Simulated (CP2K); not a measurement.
# P4 (SMILES P12P3P1P23): PBE0/TZV2P-MOLOPT-PBE0-GTH (core potential)

What is the vertical singlet–triplet gap of P4 at PBE0/TZV2P-MOLOPT-PBE0-GTH (core potential)? 

The calculation is run with CP2K 2026.2.

### Step 1. The system as given

The species is P4 (4 atoms), meant as a singlet with charge 0. As SMILES, `P12P3P1P23`. The coordinates come from a PBE0-D4/def2-TZVP relaxation.

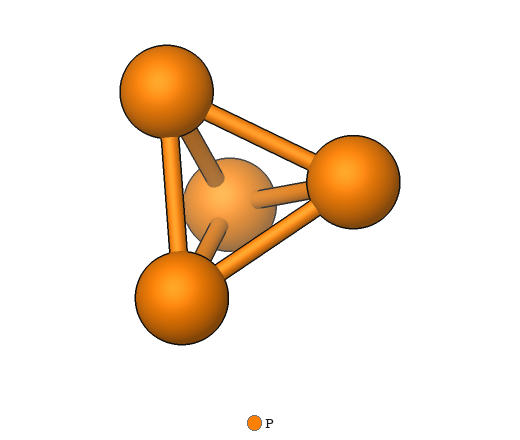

Viewed from a chosen angle; phosphorus orange.

### Step 2. A single-point energy at PBE0/TZV2P-MOLOPT-PBE0-GTH (core potential)

File mol.inp:

```
&GLOBAL
    PROJECT_NAME mol
    RUN_TYPE ENERGY
    PRINT_LEVEL MEDIUM
&END GLOBAL

&FORCE_EVAL
    METHOD Quickstep
    &DFT
        BASIS_SET_FILE_NAME BASIS_MOLOPT_UZH
        BASIS_SET_FILE_NAME BASIS_ADMM_UZH
        POTENTIAL_FILE_NAME POTENTIAL_UZH
        CHARGE 0
        MULTIPLICITY 1
        &QS
            METHOD GPW
            EPS_DEFAULT 1.0E-10
        &END QS
        &MGRID
            CUTOFF 400
            REL_CUTOFF 50
            NGRIDS 4
        &END MGRID
        &POISSON
            PERIODIC NONE
            POISSON_SOLVER MULTIPOLE
        &END POISSON
        &SCF
            SCF_GUESS ATOMIC
            EPS_SCF 1.0E-06
            MAX_SCF 150
            ADDED_MOS 10
            &DIAGONALIZATION
                ALGORITHM STANDARD
            &END DIAGONALIZATION
            &MIXING
                METHOD DIRECT_P_MIXING
                ALPHA 0.4
            &END MIXING
        &END SCF
        &XC
            &XC_FUNCTIONAL
                &PBE
                    SCALE_X 0.75
                    SCALE_C 1.0
                &END PBE
            &END XC_FUNCTIONAL
            &HF
                FRACTION 0.25
                &SCREENING
                    EPS_SCHWARZ 1.0E-09
                    SCREEN_ON_INITIAL_P F
                &END SCREENING
                &INTERACTION_POTENTIAL
                    POTENTIAL_TYPE COULOMB
                &END INTERACTION_POTENTIAL
                &MEMORY
                    MAX_MEMORY 1050
                &END MEMORY
            &END HF
        &END XC
        &AUXILIARY_DENSITY_MATRIX_METHOD
            ADMM_TYPE ADMMS
            EXCH_CORRECTION_FUNC PBEX
        &END AUXILIARY_DENSITY_MATRIX_METHOD
        &PRINT
            &MOMENTS
                PERIODIC F
                REFERENCE COM
                MAX_MOMENT 1
            &END MOMENTS
            &MO ON
                ENERGIES T
                OCCUPATION_NUMBERS T
                NDIGITS 6
                &EACH
                    QS_SCF 0
                &END EACH
                ADD_LAST NUMERIC
            &END MO
            &HIRSHFELD OFF
            &END HIRSHFELD
        &END PRINT
    &END DFT
    &SUBSYS
        &CELL
            ABC [angstrom] 9 9.2 8.9
            PERIODIC NONE
        &END CELL
        &COORD
            P     -0.724800    -0.100000     1.119400
            P      1.294900     0.109800     0.315700
            P     -0.185000    -1.091700    -0.749800
            P     -0.385100     1.081900    -0.685200
        &END COORD
        &TOPOLOGY
            &CENTER_COORDINATES
            &END CENTER_COORDINATES
        &END TOPOLOGY
        &KIND P
            BASIS_SET ORB TZV2P-MOLOPT-PBE0-GTH-q5
            BASIS_SET AUX_FIT admm-tzp-q5
            POTENTIAL GTH-PBE0-q5
        &END KIND
    &END SUBSYS
&END FORCE_EVAL
```

Command:

```sh
OMP_NUM_THREADS=1 cp2k.psmp -i mol.inp -o mol.out
```

The log of the run:

```text
CP2K| version string:                                       CP2K version 2026.2
[...]
 GLOBAL| Method name                                                        CP2K
[...]
 GLOBAL| Run type                                                         ENERGY
[...]
 DFT| Spin restricted Kohn-Sham (RKS) calculation                            RKS
 DFT| Multiplicity                                                             1
[...]
 DFT| Charge                                                                   0
[...]
 FUNCTIONAL| PBE:
 QS| Method:                                                                 GPW
[...]
 QS| Density cutoff [a.u.]:                                                200.0
[...]
 QS| Relative density cutoff [a.u.]:                                        25.0
[...]
                             - Atoms:                                          4
[...]
                             - Spherical basis functions:                    116
[...]
 Number of electrons:                                                         20
[...]
     1 P_Mix/Diag. 0.40E+00    2.3     1.38251690       -24.9527320216 -2.50E+01
[...]
    16 DIIS/Diag.  0.31E-06    2.0     0.00000036       -26.3951495271 -4.36E-12
  *** SCF run converged in    16 steps ***
[...]
  Overlap energy of the core charge distribution:               0.00000000004955
  Self energy of the core charge distribution:                -68.51835854439749
  Core Hamiltonian energy:                                     14.17885174340336
  Hartree energy:                                              34.57945200324254
  Exchange-correlation energy:                                 -5.16232072558220
  Hartree-Fock Exchange energy:                                -1.47277400377926
  Total energy:                                               -26.39514952706349
[...]
                     Mulliken Population Analysis
 #  Atom  Element  Kind  Atomic population                           Net charge
       1     P        1          4.999884                              0.000116
       2     P        1          5.000411                             -0.000411
       3     P        1          4.999873                              0.000127
       4     P        1          4.999832                              0.000168
 # Total charge                             20.000000                 -0.000000
[...]
  Dipole moment [Debye]
    X= -0.6282653E-02 Y=  0.8914415E-04 Z= -0.1661328E-02  Total=      0.0064992
 ENERGY| Total FORCE_EVAL ( QS ) energy [hartree]            -26.395149527063488
[...]
```

Wall time 34 s (1 thread of Arm Neoverse V1, shared host); peak memory 0.79 GiB.

### Step 3. The triplet

File run.inp:

```
&GLOBAL
 PROJECT run
 RUN_TYPE ENERGY
 PRINT_LEVEL MEDIUM
&END GLOBAL

&FORCE_EVAL
 METHOD QS
 &DFT
  BASIS_SET_FILE_NAME BASIS_MOLOPT_UZH
  BASIS_SET_FILE_NAME BASIS_ADMM_UZH
  POTENTIAL_FILE_NAME POTENTIAL_UZH
  MULTIPLICITY 3
  LSD T
  &QS
   METHOD GPW
   EPS_DEFAULT 1.0E-10
  &END QS
  &MGRID
   CUTOFF 400
   REL_CUTOFF 50
   NGRIDS 4
  &END MGRID
  &POISSON
   PERIODIC NONE
   POISSON_SOLVER MULTIPOLE
  &END POISSON
  &SCF
   SCF_GUESS ATOMIC
   EPS_SCF 1.0E-06
   MAX_SCF 40
   &OT
    MINIMIZER DIIS
    PRECONDITIONER FULL_SINGLE_INVERSE
   &END OT
   &OUTER_SCF
    EPS_SCF 1.0E-06
    MAX_SCF 10
   &END OUTER_SCF
  &END SCF
  &XC
   &XC_FUNCTIONAL
    &PBE
     SCALE_X 0.75
     SCALE_C 1.0
    &END PBE
   &END XC_FUNCTIONAL
   &HF
    FRACTION 0.25
    &SCREENING
     EPS_SCHWARZ 1.0E-09
    &END SCREENING
    &MEMORY
     MAX_MEMORY 1050
    &END MEMORY
   &END HF
  &END XC
  &AUXILIARY_DENSITY_MATRIX_METHOD
   ADMM_TYPE ADMMS
   EXCH_CORRECTION_FUNC PBEX
  &END AUXILIARY_DENSITY_MATRIX_METHOD
  &PRINT
   &MOMENTS
    PERIODIC F
    REFERENCE COM
    MAX_MOMENT 1
   &END MOMENTS
   &MO_CUBES
    NLUMO 1
    NHOMO -1
    WRITE_CUBE F
   &END MO_CUBES
   &HIRSHFELD OFF
   &END HIRSHFELD
  &END PRINT
 &END DFT
 &SUBSYS
  &CELL
   ABC 9 9.2 8.9
   PERIODIC NONE
  &END CELL
  &COORD
   P     -0.724800    -0.100000     1.119400
   P      1.294900     0.109800     0.315700
   P     -0.185000    -1.091700    -0.749800
   P     -0.385100     1.081900    -0.685200
  &END COORD
  &TOPOLOGY
   &CENTER_COORDINATES
   &END CENTER_COORDINATES
  &END TOPOLOGY
  &KIND P
   BASIS_SET ORB TZV2P-MOLOPT-PBE0-GTH-q5
   BASIS_SET AUX_FIT admm-tzp-q5
   POTENTIAL GTH-PBE0-q5
  &END KIND
 &END SUBSYS
&END FORCE_EVAL
```

Command:

```sh
OMP_NUM_THREADS=1 cp2k.psmp -i run.inp -o run.out
```

The log of the run:

```text
CP2K| version string:                                       CP2K version 2026.2
[...]
 GLOBAL| Method name                                                        CP2K
[...]
 GLOBAL| Run type                                                         ENERGY
[...]
 DFT| Spin unrestricted (spin-polarized) Kohn-Sham calculation               UKS
 DFT| Multiplicity                                                             3
[...]
 DFT| Charge                                                                   0
[...]
 FUNCTIONAL| PBE:
 QS| Method:                                                                 GPW
[...]
 QS| Density cutoff [a.u.]:                                                200.0
[...]
 QS| Relative density cutoff [a.u.]:                                        25.0
[...]
                             - Atoms:                                          4
[...]
                             - Spherical basis functions:                    116
[...]
 Number of electrons:                                                         11
[...]
     1 OT DIIS     0.80E-01    5.6     0.06693913       -24.8393822928 -2.48E+01
[...]
    31 OT DIIS     0.80E-01    5.2     0.00000082       -26.2238013163 -1.06E-09
  *** SCF run converged in    31 steps ***
[...]
  Overlap energy of the core charge distribution:               0.00000000004955
  Self energy of the core charge distribution:                -68.51835854439749
  Core Hamiltonian energy:                                     14.45666248098687
  Hartree energy:                                              34.50301782270730
  Exchange-correlation energy:                                 -5.18334757408206
  Hartree-Fock Exchange energy:                                -1.48177550160388
  Total energy:                                               -26.22380131633970
[...]
                     Mulliken Population Analysis
 #  Atom  Element  Kind  Atomic population (alpha,beta) Net charge  Spin moment
       1     P        1         2.547452     2.428691     0.023857     0.118762
       2     P        1         2.951917     2.071122    -0.023039     0.880796
       3     P        1         2.547982     2.428807     0.023211     0.119175
       4     P        1         2.952648     2.071380    -0.024029     0.881268
 # Total charge and spin       11.000000     9.000000     0.000000     2.000000
[...]
  Dipole moment [Debye]
    X= -0.3225825E+00 Y= -0.4150143E+00 Z=  0.1289439E+00  Total=      0.5412235
[...]
 HOMO - LUMO gap [eV] :    2.318279
 ENERGY| Total FORCE_EVAL ( QS ) energy [hartree]            -26.223801316339696
[...]
```

Run time: 6.2 min. Hardware: 1 thread of Arm Neoverse V1, shared host; peak memory 1 GiB.

### Step 4. Results

At PBE0/TZV2P-MOLOPT-PBE0-GTH (core potential):

| quantity | value |
| --- | --- |
| singlet: total energy | -26.39515 Eh |
| singlet: dipole moment | 0.01 D |
| singlet: HOMO energy | -7.49 eV |
| singlet: LUMO energy | -0.52 eV |
| singlet: HOMO–LUMO gap | 6.97 eV |
| triplet: total energy | -26.22380 Eh |
| triplet: dipole moment | 0.54 D |
| triplet: HOMO energy (highest over α and β) | -2.97 eV |
| triplet: ⟨S²⟩ | 2.014 |
| vertical energy of the triplet above the singlet | 4.663 eV |

In words: At this shape the triplet lies 4.66 eV (108 kcal/mol) above the singlet.
